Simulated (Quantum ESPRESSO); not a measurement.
## Wannier-interpolated electron–phonon scattering in WC (P-6m2)

How strongly do phonons scatter the electrons of WC (P-6m2), and how dense must the meshes be?

Program: Quantum ESPRESSO 7.5. Level of theory: DFT LDA, scalar-relativistic, plane waves, PseudoDojo 0.4.1 norm-conserving pseudopotentials. Results are calculated unless marked as measured.

## Step 1: The starting structure

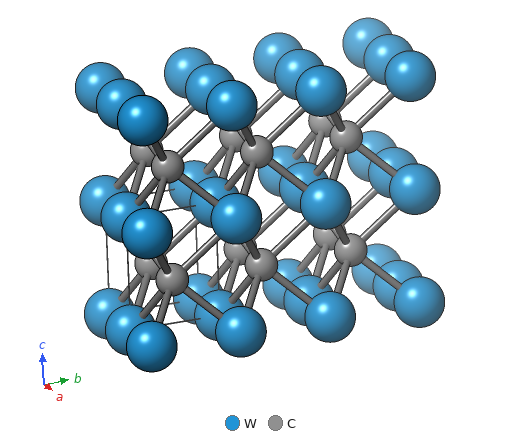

Start, viewed slightly off an axis; tungsten blue, carbon grey. 2×3×2 cells are drawn. Bonds to atoms that aren't drawn are left out. Some periodic images of atoms are drawn too.

## Step 2: Relaxation

The cell is relaxed under the functional used for all that follows.

Input file relax.in:

```
&CONTROL
  calculation   = 'vc-relax'
  prefix        = 'x'
  outdir        = './tmp'
  pseudo_dir    = './pseudo'
  tprnfor       = .true.
  tstress       = .true.
  etot_conv_thr = 1.0d-05
  forc_conv_thr = 4.0d-04
/
&SYSTEM
  ibrav       = 0
  nat         = 2
  ntyp        = 2
  ecutwfc     = 82.0
  occupations = 'smearing'
  smearing    = 'mv'
  degauss     = 0.02
/
&ELECTRONS
  conv_thr = 1.0d-11
/
&IONS
/
&CELL
  press_conv_thr = 0.4
/
ATOMIC_SPECIES
 W     183.8400  W.upf
 C      12.0110  C.upf
CELL_PARAMETERS angstrom
     2.906500000    0.000000000    0.000000000
    -1.453250000    2.517102836    0.000000000
     0.000000000    0.000000000    2.836600000
ATOMIC_POSITIONS crystal
 W      0.000000000   0.000000000   0.000000000
 C      0.666666667   0.333333333   0.500000000
K_POINTS automatic
 9 9 9 0 0 0
```

Launch:

```bash
$ OMP_NUM_THREADS=1 mpirun -n 8 pw.x -nk 8 -in relax.in > relax.out
```

The log of the run:

```text
Program PWSCF v.7.5

     This program is part of the open-source Quantum ESPRESSO suite
     for quantum simulation of materials; please cite
         "P. Giannozzi et al., J. Phys.:Condens. Matter 21 395502 (2009);
         "P. Giannozzi et al., J. Phys.:Condens. Matter 29 465901 (2017);
         "P. Giannozzi et al., J. Chem. Phys. 152 154105 (2020);
     in publications or presentations arising from this work. More details at

     Message from routine setup:
     using ibrav=0 with symmetry is DISCOURAGED, use correct ibrav instead

     G-vector sticks info
     --------------------
     sticks:   dense  smooth     PW     G-vecs:    dense   smooth      PW
     Sum         673     673    211                14023    14023    2363

     Using Slab Decomposition

     bravais-lattice index     =            0
     lattice parameter (alat)  =       5.4925  a.u.
     unit-cell volume          =     140.0445 (a.u.)^3
     number of atoms/cell      =            2
     number of atomic types    =            2
     number of electrons       =        18.00
     number of Kohn-Sham states=           13
     kinetic-energy cutoff     =      82.0000  Ry
     charge density cutoff     =     328.0000  Ry
     scf convergence threshold =      1.0E-11
     mixing beta               =       0.7000
     number of iterations used =            8  plain     mixing
     energy convergence thresh.=      1.0E-05
     force convergence thresh. =      4.0E-04
     press convergence thresh. =      4.0E-01
     Exchange-correlation= SLA  PW   NOGX NOGC
                           (   1   4   0   0   0   0   0)
     nstep                     =           50

     celldm(1)=   5.492489  celldm(2)=   0.000000  celldm(3)=   0.000000
     celldm(4)=   0.000000  celldm(5)=   0.000000  celldm(6)=   0.000000

     crystal axes: (cart. coord. in units of alat)
               a(1) = (   1.000000   0.000000   0.000000 )
               a(2) = (  -0.500000   0.866025   0.000000 )
               a(3) = (   0.000000   0.000000   0.975950 )
[...]
estimated scf accuracy    <       0.45155156 Ry
     estimated scf accuracy    <       0.90077164 Ry
     estimated scf accuracy    <       0.00313305 Ry
     estimated scf accuracy    <       0.00063924 Ry
     estimated scf accuracy    <       0.00005080 Ry
     estimated scf accuracy    <       0.00000170 Ry
     estimated scf accuracy    <       0.00000114 Ry
     estimated scf accuracy    <       0.00000028 Ry
     estimated scf accuracy    <          1.5E-10 Ry
     estimated scf accuracy    <          6.3E-11 Ry
     estimated scf accuracy    <          1.9E-11 Ry
     estimated scf accuracy    <       0.00204031 Ry
     estimated scf accuracy    <       0.00046755 Ry
     estimated scf accuracy    <       0.00000885 Ry
     estimated scf accuracy    <       0.00000183 Ry
     estimated scf accuracy    <       0.00000003 Ry
     estimated scf accuracy    <       0.00000002 Ry
     estimated scf accuracy    <          7.7E-10 Ry
     estimated scf accuracy    <          9.1E-12 Ry
     estimated scf accuracy    <          4.4E-12 Ry
     the Fermi energy is    20.8506 ev
!    total energy              =    -163.95364040 Ry
     estimated scf accuracy    <          2.4E-14 Ry
     convergence has been achieved in  12 iterations
          total   stress  (Ry/bohr**3)                   (kbar)     P=       -0.30
   JOB DONE.
```

The job ended after 11 s (8 MPI ranks of Arm Neoverse V2, shared host).

Numbers from this step:

```yaml
free_energy: -2230.7029 eV
pressure: -0.03 GPa
volume_per_atom: 10.11 Å³/atom
```

The volume ends at 10.11 Å³ an atom, -2.6 % from the start.

## Step 3: Ground state

Linear response needs a tightly converged ground state.

Input file scf.in:

```
&CONTROL
  calculation = 'scf'
  prefix      = 'x'
  outdir      = './tmp'
  pseudo_dir  = './pseudo'
  tprnfor     = .true.
  tstress     = .true.
/
&SYSTEM
  ibrav       = 0
  nat         = 2
  ntyp        = 2
  ecutwfc     = 82.0
  occupations = 'smearing'
  smearing    = 'mv'
  degauss     = 0.02
/
&ELECTRONS
  conv_thr = 1.0d-12
/
ATOMIC_SPECIES
 W     183.8400  W.upf
 C      12.0110  C.upf
CELL_PARAMETERS angstrom
     2.882805600    0.000000000    0.000000000
    -1.441402800    2.496582900    0.000000000
     0.000000000    0.000000000    2.809268700
ATOMIC_POSITIONS crystal
 W      0.000000000   0.000000000   0.000000000
 C      0.666666700   0.333333300   0.500000000
K_POINTS automatic
 9 9 9 0 0 0
```

Launch:

```bash
$ OMP_NUM_THREADS=1 mpirun -n 8 pw.x -nk 8 -in scf.in > scf.out
```

The log of the run:

```text
[banner, memory and clock lines left out]
[...]
number of Kohn-Sham states=           13
     number of k points=    60  Marzari-Vanderbilt smearing, width (Ry)=  0.0200
     estimated scf accuracy    <       0.44883459 Ry
     estimated scf accuracy    <       0.83655572 Ry
     estimated scf accuracy    <       0.00284872 Ry
     estimated scf accuracy    <       0.00057344 Ry
     estimated scf accuracy    <       0.00003554 Ry
     estimated scf accuracy    <       0.00000115 Ry
     estimated scf accuracy    <       0.00000082 Ry
     estimated scf accuracy    <       0.00000017 Ry
     estimated scf accuracy    <          8.0E-11 Ry
     estimated scf accuracy    <          1.0E-10 Ry
     estimated scf accuracy    <          9.9E-12 Ry
     the Fermi energy is    20.8506 ev
!    total energy              =    -163.95364044 Ry
     estimated scf accuracy    <          1.6E-13 Ry
     convergence has been achieved in  12 iterations
          total   stress  (Ry/bohr**3)                   (kbar)     P=       -0.30
```

Elapsed: 3 s, on 8 MPI ranks; 23 s of CPU time.

This step gave:

* Fermi energy: 20.85 eV

The Fermi level lies at 20.85 eV and the pressure is -0.03 GPa.

[end of part 1 of 6]

[The logs of pw.x and epw.x are selected lines.]

[Logs are printed without paths, hosts, clocks, repeated set-up lines and the standing remarks that a program may print on its own settings, such as how far it seeks lower states.]

[Hosts, paths, dates, database ids (printed as entryN), source tags and the programs' standing remarks are cut or masked in the printed files.]
